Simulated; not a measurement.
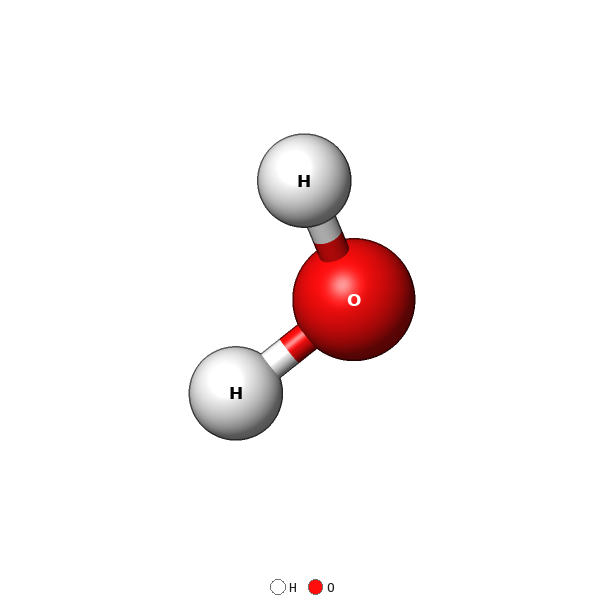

Rendered structure (ball-and-stick style). Every bond is drawn as one stick, whatever its order.

What is the molecular formula?

H₂O, 3 atoms: 2 hydrogen and 1 oxygen.

Which point group does it belong to?

C2v.

Count the bonded pairs by element.

2 O–H. Sticks follow a distance rule.

More results for the same structure follow; atom numbers are the same in all pictures, views and colours differ. The geometry was computed by an optimisation with PBE0-D4/def2-TZVP.

## Electronic properties

Properties computed with RKS PBE0-D4/def2-TZVPP.

Estimate the HOMO energy (Kohn–Sham orbital).

−8.90 eV.

Estimate the LUMO energy (Kohn–Sham orbital).

0.85 eV.

## Dipole moment

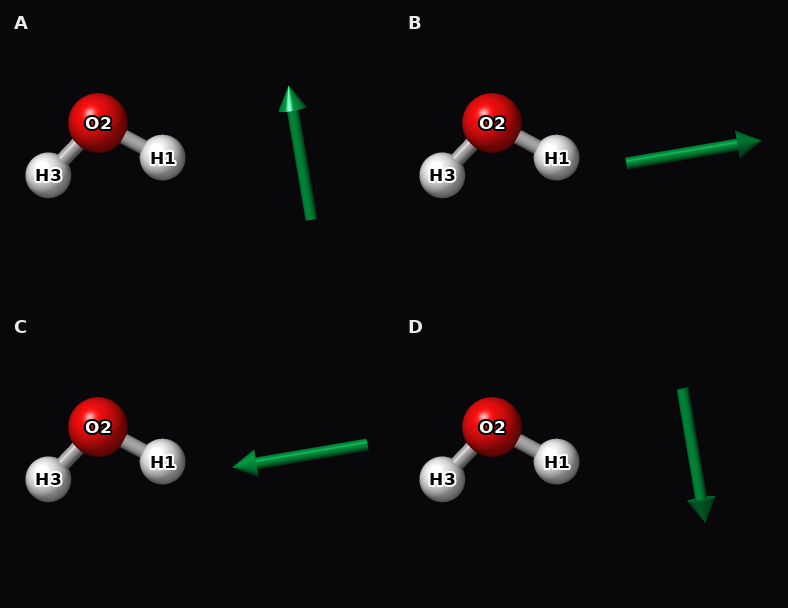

The same molecule four times, each with an arrow. Properties computed with RKS PBE0-D4/def2-TZVP.

Which arrow points along the dipole moment, from the negative to the positive end?

D. The dipole moment is 2.07 D; it points from the side of O2 to the side of H1, H3 (the outermost atoms at the two ends).

## Charges

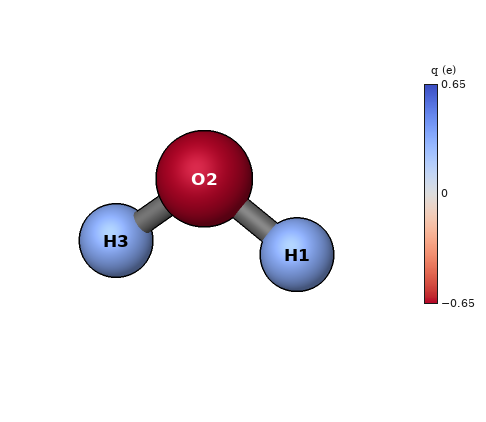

Atoms are coloured by their Mulliken charges. Method: RKS PBE0-D4/def2-TZVP.

List the Mulliken charges.

```tsv
atom	value (e)
H1	0.32
O2	−0.65
H3	0.32
```

Mulliken values depend strongly on the basis set and can even reverse the polarity of a bond.

Wall-clock times with 3 atoms in the input: PBE0-D4/def2-TZVPP, 0.15 s; PBE0-D4/def2-TZVP relaxation, 0.4 s; PBE0-D4/def2-TZVP vibrational analysis, 0.5 s. They ran on 8 threads of Arm Neoverse V1. Launch command: `dft run in.yaml --threads 8 --pin off --events-out ev --progress --plain --max-ram 19148MiB`. The times give a sense of scale, and aren't a controlled comparison. The hosts were shared, so the times are rough. The program was a development build.
